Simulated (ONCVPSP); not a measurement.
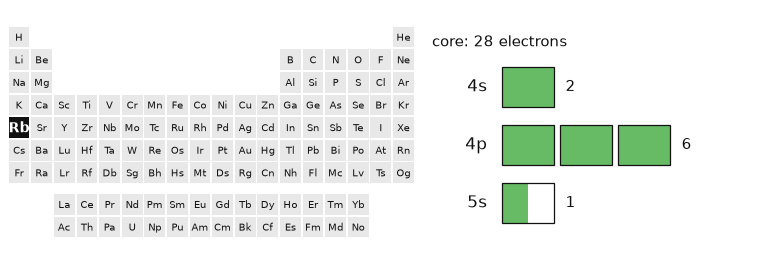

Left, the place of rubidium in the periodic table; right, the valence shells of the reference configuration: a box for each of the 2l + 1 orbitals, shaded by the share of the shell that is filled, with the electron count at the right.

Pseudopotential generation, with input and output: Rb

- system: rubidium (Rb, Z = 37), core [Ar] 3d10, reference valence 4s2 4p6 5s1, valence charge 9.
- method: ONCV potential, LDA (Perdew-Zunger), scalar-relativistic, made with ONCVPSP 4.0.1

### Input
```
# ATOM AND REFERENCE CONFIGURATION
# atsym  z   nc   nv     iexc    psfile
  Rb 37.00    6    3        3      upf
#
#   n    l    f
    1    0    2.00
    2    0    2.00
    2    1    6.00
    3    0    2.00
    3    1    6.00
    3    2   10.00
    4    0    2.00
    4    1    6.00
    5    0    1.00
#
# PSEUDOPOTENTIAL AND OPTIMIZATION
# lmax
    3
#
#   l,   rc,      ep,       ncon, nbas, qcut
    0    2.80    0.00    3    7    5.40
    1    2.65    0.00    3    6    5.50
    2    2.15    0.46    3    7    3.70
    3    2.20    0.02    4    8    5.50
#
# LOCAL POTENTIAL
# lloc, lpopt,  rc(5),   dvloc0
    4    5    2.10    2.00
#
# VANDERBILT-KLEINMAN-BYLANDER PROJECTORs
# l, nproj, debl
    0    3    3.10
    1    2    3.70
    2    2    2.90
    3    2    1.30
#
# MODEL CORE CHARGE
# icmod, fcfact, rcfact
    0    0.00    0.00
#
# LOG DERIVATIVE ANALYSIS
# epsh1, epsh2, depsh
   -3.00    5.00    0.02
#
# OUTPUT GRID
# rlmax, drl
    6.00    0.01
#
# TEST CONFIGURATIONS
# ncnf
    4
# nvcnf
#   n    l    f
    3
    4    0    2.00
    4    1    6.00
    5    0    0.00
#
    3
    4    0    2.00
    4    1    6.00
    5    0    0.50
#
    4
    4    0    2.00
    4    1    6.00
    5    0    0.00
    5    1    1.00
#
    3
    4    0    1.00
    4    1    6.00
    5    0    1.00
#
```

Hardware: 1 CPU thread, shared host.

Launched with:
```bash
oncvpsp.x < Rb.dat > Rb.out
```

### The program's output (extracts)
```
ONCVPSP  (Optimized Norm-Conservinng Vanderbilt PSeudopotential)
scalar-relativistic version 4.0.1

#   n    l    f        energy (Ha)
    1    0    2.00    -5.5161131E+02
    2    0    2.00    -7.3700255E+01
    2    1    6.00    -6.5393768E+01
    3    0    2.00    -1.0914509E+01
    3    1    6.00    -8.2509266E+00
    3    2   10.00    -3.8297592E+00
    4    0    2.00    -1.1747200E+00
    4    1    6.00    -5.8912649E-01
    5    0    1.00    -8.6925858E-02

Reference configufation results
  iterations    25
  all-electron total energy (Ha)   -2.97764428D+03

Begin loop to  construct optimized pseudo wave functions
and semi-local pseudopoentials for all angular momenta

   Wellstate for l =  0  n =  8
     eigenvalue =   3.0131
     asymptotic potential =   3.5131
     half-point radius =  5.1587

Calculating optimized projector #   1

 for l=   0

    Fraction of norm inside rc  0.981881
    Optimizing pswf for qcut=   5.39 a_B^-1,  ecut=  14.55 Ha
    Residual kinetic energy error=  7.44D-09 Ha

    Energy error per electron        Cutoff
         Ha          eV             Ha
         0.01000     0.27211        2.44
         0.00100     0.02721        6.29
         0.00010     0.00272        8.82
         0.00001     0.00027       10.66

Calculating optimized projector #   2

 for l=   0

    Fraction of norm inside rc  0.078469
    Optimizing pswf for qcut=   5.39 a_B^-1,  ecut=  14.55 Ha
    Residual kinetic energy error=  4.17D-09 Ha

    Energy error per electron        Cutoff
         Ha          eV             Ha
         0.01000     0.27211        1.62
         0.00100     0.02721        3.03
         0.00010     0.00272        7.88
         0.00001     0.00027       10.10

Calculating optimized projector #   3

 for l=   0

    Fraction of norm inside rc  0.132035
    Optimizing pswf for qcut=   5.39 a_B^-1,  ecut=  14.55 Ha
    Residual kinetic energy error=  6.27D-06 Ha

    Energy error per electron        Cutoff
         Ha          eV             Ha
         0.01000     0.27211        7.36
         0.00100     0.02721       10.46
         0.00010     0.00272       12.74
         0.00001     0.00027       14.44

   Wellstate for l =  1  n =  7
     eigenvalue =   3.1109
     asymptotic potential =   3.6109
     half-point radius =  4.2244

Calculating optimized projector #   1

 for l=   1

    Fraction of norm inside rc  0.905945
    Optimizing pswf for qcut=   5.50 a_B^-1,  ecut=  15.15 Ha
    Residual kinetic energy error=  9.34D-09 Ha

    Energy error per electron        Cutoff
         Ha          eV             Ha
         0.01000     0.27211        5.15
         0.00100     0.02721        7.07
         0.00010     0.00272        8.80
         0.00001     0.00027       10.34

Calculating optimized projector #   2

 for l=   1

    Fraction of norm inside rc  0.184692
    Optimizing pswf for qcut=   5.50 a_B^-1,  ecut=  15.15 Ha
    Residual kinetic energy error=  3.50D-06 Ha

    Energy error per electron        Cutoff
         Ha          eV             Ha
         0.01000     0.27211        6.61
         0.00100     0.02721       10.26
         0.00010     0.00272       12.93
         0.00001     0.00027       14.43

   Wellstate for l =  2  n =  5
     eigenvalue =   0.4600
     asymptotic potential =   0.9600
     half-point radius =  6.3462

   Wellstate for l =  2  n =  6
     eigenvalue =   3.3600
     asymptotic potential =   3.8600
     half-point radius =  3.3672

Calculating optimized projector #   1

 for l=   2

    Fraction of norm inside rc  0.215147
    Optimizing pswf for qcut=   3.70 a_B^-1,  ecut=   6.86 Ha
    Residual kinetic energy error=  2.74D-03 Ha

    Energy error per electron        Cutoff
         Ha          eV             Ha
         0.01000     0.27211        5.46
         0.00100     0.02721        9.53
         0.00010     0.00272       38.24
         0.00001     0.00027       67.08

Calculating optimized projector #   2

 for l=   2

    Fraction of norm inside rc  0.215187
    Optimizing pswf for qcut=   3.70 a_B^-1,  ecut=   6.86 Ha
    Residual kinetic energy error=  1.84D-01 Ha

    Energy error per electron        Cutoff
         Ha          eV             Ha
         0.01000     0.27211        9.58
         0.00100     0.02721       31.18
         0.00010     0.00272       52.59
         0.00001     0.00027       77.21

   Wellstate for l =  3  n =  4
     eigenvalue =   0.0200
     asymptotic potential =   0.5200
     half-point radius =105.8102

   Wellstate for l =  3  n =  5
     eigenvalue =   1.3200
     asymptotic potential =   1.8200
     half-point radius =  4.8154

Calculating optimized projector #   1

 for l=   3

    Fraction of norm inside rc  0.000001
    Optimizing pswf for qcut=   5.51 a_B^-1,  ecut=  15.17 Ha
    Residual kinetic energy error=  5.10D-03 Ha
 ERROR pspot:  first pseudo wave function has node,          program will stop
 ERROR pspot: try changing psp parameters for this l
```

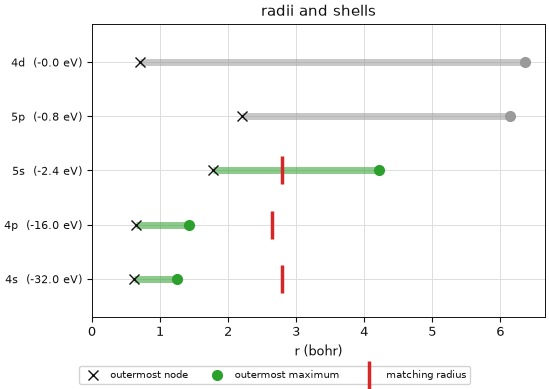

Outer shells of the all-electron reference atom: each bar runs from the outermost node (or the nucleus) to the outermost maximum of u(r); the tick is the radius chosen for the pseudo-wave. Shells without a tick have no pseudo-wave of their own. Levels, nodes and maxima are from ld1.x, scalar-relativistic.

- Radii against the shells: 4s: 2.80 bohr, outside the maximum; 4p: 2.65 bohr, outside the maximum; 5s: 2.80 bohr, between node and maximum.

### What the run reported

```tsv
quantity	value
outcome	ended with an error
wall time	2.2 s
```

### What went wrong

The generator stopped with the message “ERROR pspot: first pseudo wave function has node, program will stop”. In words: the optimised pseudo-wave of the first projector has a node, so the radial equation cannot be inverted for a potential. It was at work on the f channel when it stopped.
